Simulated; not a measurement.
# GeH5N···H2: what the fields show

The calculation's input:

```
crystal:
  periodic: [false, false, false]
  atoms:
    - { symbol: Ge, position_ang: [-0.523468, 0.06262, -0.444224] }
    - { symbol: H, position_ang: [-0.003229, -0.144802, 2.26083] }
    - { symbol: H, position_ang: [0.783645, -0.069596, 0.379315] }
    - { symbol: H, position_ang: [-0.521104, 1.409068, -1.189942] }
    - { symbol: H, position_ang: [-0.622235, -1.11788, -1.427252] }
    - { symbol: "N", position_ang: [-2.128484, 0.028716, 0.531477] }
    - { symbol: H, position_ang: [-2.316461, -0.849417, 1.02028] }
    - { symbol: H, position_ang: [-2.266485, 0.814216, 1.171237] }
    - { symbol: H, position_ang: [-0.722779, -0.132925, 2.305579] }
basis:
  gaussian: { orbitals: def2-mTZVP }
hamiltonian:
  xc: lda
relax:
  f_tol: 0.03
  max_steps: 50
output:
  orbitals: {}
```

Launched as:

```sh
dft run input.yaml --threads 1 --pin off --max-ram 2048MiB --backend cpu --events-out ev --progress --plain --runs-dir out
```

The fields are those of the run's last geometry, not of the input's.

The calculation used an electronic-structure code, RKS LDA/def2-mTZVP.

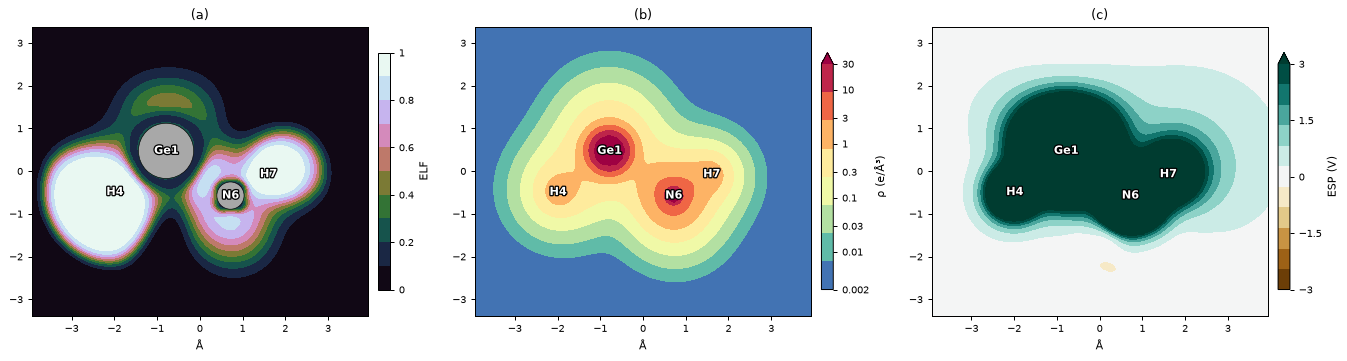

Figure 1. (a) electron localisation function; (b) total electron density; (c) electrostatic potential on the plane of atoms H4, Ge1 and N6. Grey discs cover the atomic cores in the ELF map.

Question: Describe what can be read from this map.

Answer: Atoms in the plane: Ge, H and N. Ge–N (1.83 Å): ρ at the midpoint is about 0.95 e/Å³; the ELF peaks at about 0.85 in the valence shell of N, 0.6 Å from its nucleus, and is about 0.45 at the midpoint. N–H (1.02 Å): ρ is about 2.7 e/Å³ halfway; the ELF climbs to about 1 towards the hydrogen, as it does in any bond to H (an ordinary covalent bond to hydrogen). Ge–H (1.54 Å): ρ at the midpoint is about 1.1 e/Å³; the ELF climbs to about 1 towards the hydrogen. The potential has no marked negative region in this plane.

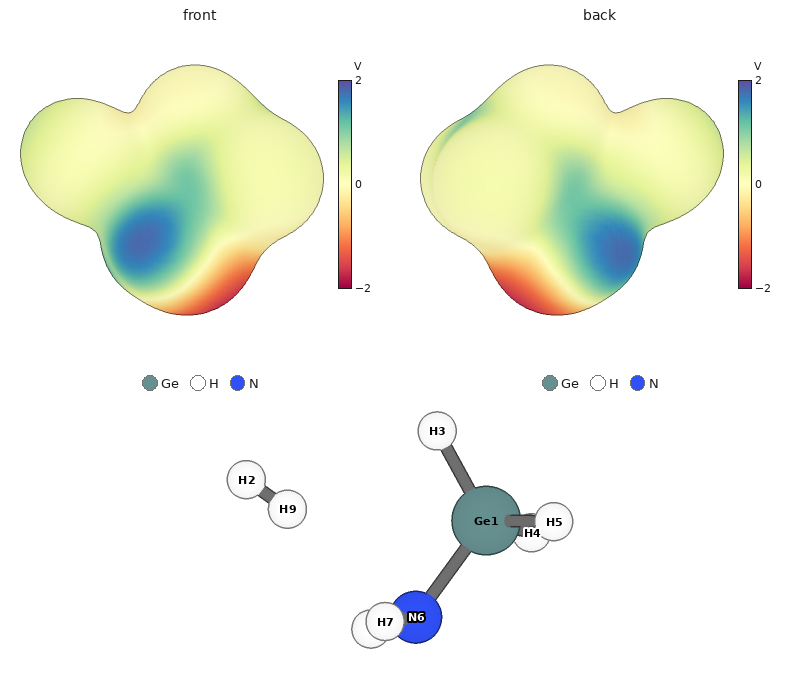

Figure 2. The molecular electrostatic potential painted on the density surface at 0.002 e/bohr³, seen from the front and from behind; red is negative and blue positive. The bare structure is drawn below in the same view.

Question: Describe the electrostatic potential map.

Answer: The most negative region (about −1.6 V) lies over N6, the most positive (about +1.8 V) over H7 and H8. N6 is a likely acceptor of a hydrogen bond.

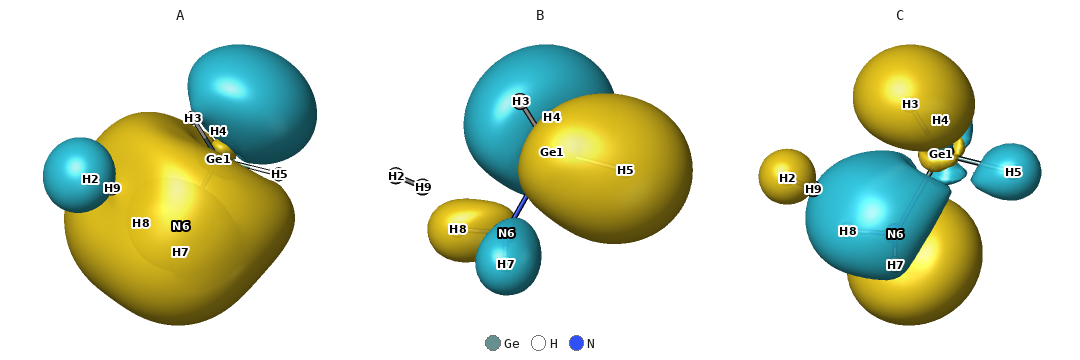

Figure 3. Three frontier orbitals at ±0.06 Å⁻³ᐟ² (yellow and cyan are the two phases), in no order.

Question: Order the three orbitals by energy and name them.

Answer: B is the HOMO−1 (−8.24 eV). Its weight (Hirshfeld) is mainly on Ge1 (about 40 %), H4 (about 25 %) and H5 (about 25 %). C is the HOMO (−5.93 eV). Its weight (Hirshfeld) is mainly on N6 (about 65 %), Ge1 (about 10 %) and H3 (about 10 %); largely a lone pair of N6. A is the LUMO (−0.62 eV). By Hirshfeld shares it lies mainly on Ge1 (about 40 %), N6 (about 15 %), H7 (about 10 %) and H8 (about 10 %).

Question: What is the HOMO–LUMO gap?

Answer: 5.31 eV between the orbital energies.

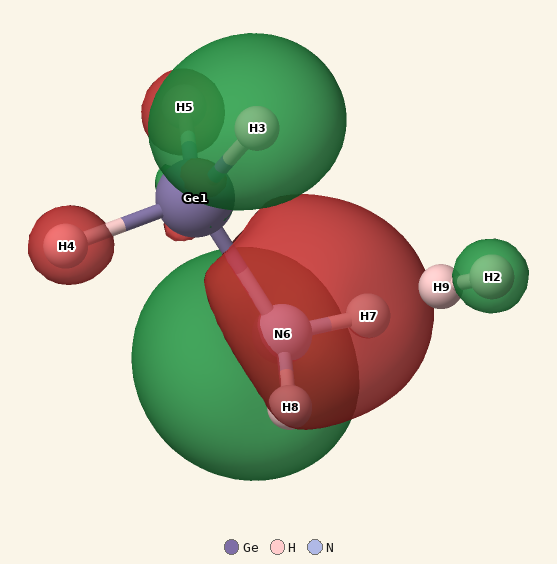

Figure 4. One frontier orbital at ±0.08 Å⁻³ᐟ² (green and red are the two phases), seen at an oblique angle.

Question: Which orbital is it: HOMO or LUMO?

Answer: The HOMO, at −5.93 eV. Its weight (Hirshfeld) is mainly on N6 (about 65 %), Ge1 (about 10 %) and H3 (about 10 %); largely a lone pair of N6.

Timing: the LDA/def2-mTZVP relaxation behind this (9 atoms in its input) took 5.7 s (wall time) on one thread of Intel Xeon 6975P-C (Granite Rapids), with a peak memory of 0.15 GiB. The host was shared with other jobs. The program was a development build.
